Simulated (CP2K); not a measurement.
# C6H8N2 (phenylhydrazine): a first try and a second

Wanted: the energy of C6H8N2 (phenylhydrazine), IPEA1-xTB.

The calculation is run with CP2K 2026.2.

3 further runs of the same task are left out: 3 that didn't finish.

## 1. The system as given

C6H8N2 has 16 atoms, charge 0, and is taken as a singlet. SMILES: `NNc1ccccc1`. The coordinates come from a GFN2-xTB relaxation. This is one conformer, not always the lowest.

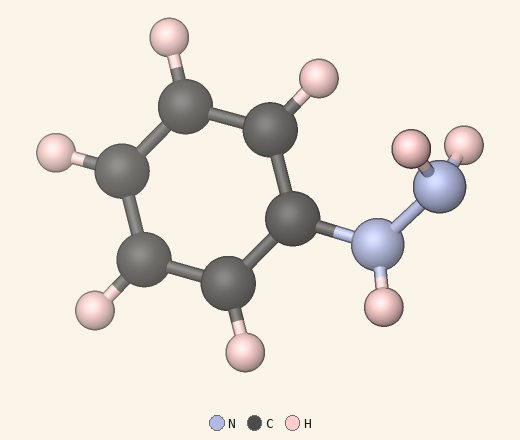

Viewed from a chosen angle; nitrogen light blue, carbon dark grey, hydrogen pink.

## 2. First attempt

The input, qs.inp:

```
&global
    project_name qs
    run_type ENERGY
    print_level MEDIUM
&end

&force_eval
    method Quickstep
    &dft
        &qs
            method XTB
            eps_default 1.0E-10
            &xtb
                gfn_type TBLITE
                &tblite
                    method IPEA1
                &end
                check_atomic_charges F
            &end
        # cluster boundary conditions
        &poisson
            periodic NONE
            poisson_solver ANALYTIC
        &end
        &scf
            scf_guess ATOMIC
            eps_scf 1.0E-06
            max_scf 150
            added_mos 4
            &diagonalization
                algorithm STANDARD
            &end
            &mixing
                method DIRECT_P_MIXING
                alpha 0.4
            &end
        &end
        &print
            &moments
                periodic F
                reference COM
                max_moment 1
            &end
            &mo ON
                energies T
                occupation_numbers T
                ndigits 6
                &each
                    qs_scf 0
                &end
                add_last NUMERIC
            &end
            &hirshfeld OFF
            &end
        &end
    &end
    &subsys
        # box in angstrom
        &cell
            abc 16.1 13 14.4
            periodic NONE
        &end
        &coord
            N      2.491650    -0.681430     1.214020
            N      1.132910    -1.039500     1.168170
            C      0.208940    -0.370870     0.387580
            C      0.592800     0.412510    -0.701490
            C     -0.363050     1.016690    -1.496900
            C     -1.709920     0.852990    -1.228640
            C     -2.098010     0.073340    -0.149340
            C     -1.153740    -0.529770     0.653700
            H      2.953850    -1.009640     0.368250
            H      2.611310     0.331400     1.270500
            H      0.797690    -1.359050     2.067390
            H      1.639800     0.548620    -0.933600
            H     -0.047310     1.621810    -2.334530
            H     -2.452370     1.327260    -1.852030
            H     -3.147460    -0.059620     0.070330
            H     -1.457120    -1.134740     1.496580
        &end
        &topology
            &center_coordinates
            &end
        &end
    &end
&end
```

The run is started by

```console
$ OMP_NUM_THREADS=1 cp2k.psmp -i qs.inp > qs.out 2>&1
```

Output:

```text
Possible matches for unknown subsection

 POISSON

   keyword EPSISO in section %__ROOT__%FORCE_EVAL%DFT%QS score:  106
   keyword EPS_ISO in section %__ROOT__%FORCE_EVAL%DFT%QS score:  105
   keyword EPSSVD in section %__ROOT__%FORCE_EVAL%DFT%QS score:  105
   enum PS in section %__ROOT__%FORCE_EVAL%DFT%QS for keyword EXTRAPOLATION score:  105
   enum PS in section %__ROOT__%FORCE_EVAL%DFT%QS for keyword INTERPOLATION score:  105

 *******************************************************************************
 *   ___                                                                       *
 *  /   \                                                                      *
 * [ABORT]                                                                     *
 *  \___/                unknown subsection POISSON of section QS              *
 *    |                                                                        *
 *  O/|                                                                        *
 * /| |                                                                        *
 * / \                                               input/input_parsing.F:192 *
 *******************************************************************************

 ===== Routine Calling Stack =====

            5 section_vals_parse
            4 section_vals_parse
            3 section_vals_parse
            2 section_vals_parse
            1 read_input

Program received signal SIGABRT: Process abort signal.

Backtrace for this error:
#0  0x57316529f957 in ???
#1  0x573185b54cac in __pthread_kill_implementation
#2  0x573185afbfb7 in raise
#3  0x573185ae5d37 in abort
#4  0x573165972d83 in ???
#5  0x573165974297 in ???
#6  0x573165ae3e77 in ???
#7  0x573165ae38f7 in ???
#8  0x573165ae38f7 in ???
#9  0x573165ae38f7 in ???
#10  0x5731653b9807 in ???
#11  0x573165c24e8b in ???
#12  0x573165c29d0b in ???
#13  0x573165340db3 in ???
#14  0x57316533ef13 in ???
#15  0x573185ae6573 in __libc_start_call_main
#16  0x573185ae6657 in __libc_start_main_impl
#17  0x57316533f06f in ???
#18  0xffffffffffffffff in ???
```

Run time: 0.49 s. Hardware: 1 thread of Arm Neoverse N1, shared host; peak memory 0.13 GiB.

## 3. What went wrong

The input was rejected.

The log says `\___/                unknown subsection POISSON of section QS`. The fault: a section of the input isn't closed.

## 4. Try two

The input, qs.inp:

```
&GLOBAL
    PROJECT qs
    RUN_TYPE ENERGY
    PRINT_LEVEL MEDIUM
&END GLOBAL
&FORCE_EVAL
    METHOD QS
    &DFT
        &QS
            METHOD XTB
            EPS_DEFAULT 1.0E-10
            &XTB
                GFN_TYPE TBLITE
                &TBLITE
                    METHOD IPEA1
                &END TBLITE
                CHECK_ATOMIC_CHARGES F
            &END XTB
        &END QS
        &POISSON
            PERIODIC NONE
            POISSON_SOLVER ANALYTIC
        &END POISSON
        &SCF
            SCF_GUESS ATOMIC
            EPS_SCF 1.0E-06
            MAX_SCF 150
            ADDED_MOS 4
            &DIAGONALIZATION
                ALGORITHM STANDARD
            &END DIAGONALIZATION
            &MIXING
                METHOD DIRECT_P_MIXING
                ALPHA 0.4
            &END MIXING
        &END SCF
        &PRINT
            &MOMENTS
                PERIODIC F
                REFERENCE COM
                MAX_MOMENT 1
            &END MOMENTS
            &MO ON
                ENERGIES T
                OCCUPATION_NUMBERS T
                NDIGITS 6
                &EACH
                    QS_SCF 0
                &END EACH
                ADD_LAST NUMERIC
            &END MO
            &HIRSHFELD OFF
            &END HIRSHFELD
        &END PRINT
    &END DFT
    &SUBSYS
        &CELL
            ABC 16.1 13 14.4
            PERIODIC NONE
        &END CELL
        &COORD
            N      2.491650    -0.681430     1.214020
            N      1.132910    -1.039500     1.168170
            C      0.208940    -0.370870     0.387580
            C      0.592800     0.412510    -0.701490
            C     -0.363050     1.016690    -1.496900
            C     -1.709920     0.852990    -1.228640
            C     -2.098010     0.073340    -0.149340
            C     -1.153740    -0.529770     0.653700
            H      2.953850    -1.009640     0.368250
            H      2.611310     0.331400     1.270500
            H      0.797690    -1.359050     2.067390
            H      1.639800     0.548620    -0.933600
            H     -0.047310     1.621810    -2.334530
            H     -2.452370     1.327260    -1.852030
            H     -3.147460    -0.059620     0.070330
            H     -1.457120    -1.134740     1.496580
        &END COORD
        &TOPOLOGY
            &CENTER_COORDINATES
            &END CENTER_COORDINATES
        &END TOPOLOGY
    &END SUBSYS
&END FORCE_EVAL
```

The run is started by

```console
$ OMP_NUM_THREADS=1 cp2k.psmp -i qs.inp -o qs.out
```

Output:

```text
CP2K| version string:                                       CP2K version 2026.2
[...]
 GLOBAL| Method name                                                        CP2K
[...]
 GLOBAL| Run type                                                         ENERGY
[...]
                             - Atoms:                                         16
[...]
                             - Spherical basis functions:                     56
[...]
 Number of electrons:                                                         42
[...]
  *** SCF run converged in    14 steps ***
[...]
  Fermi energy:                                                -0.25968989483552
[...]
 TB_DIPOLE| Moment [Debye]          0.63564995       0.10719518       0.41770455
 TB_DIPOLE| Derivative [a.u.]       0.00000000       0.00000000       0.00000000
[...]
 ENERGY| Total FORCE_EVAL ( QS ) energy [hartree]            -26.528800785344853
[...]
```

It took 0.49 s on 1 thread of Arm Neoverse N1, shared host; peak memory 0.14 GiB.

## 5. Results

At IPEA1-xTB:

| quantity | value |
| --- | --- |
| total energy | -26.52880 Eh |
| dipole moment (from atomic charges alone) | 0.77 D |
| HOMO energy | -10.21 eV |
| LUMO energy | -6.19 eV |
| HOMO–LUMO gap | 4.02 eV |

The dipole comes from point charges on the atoms alone, without atomic dipoles, so it is partial.
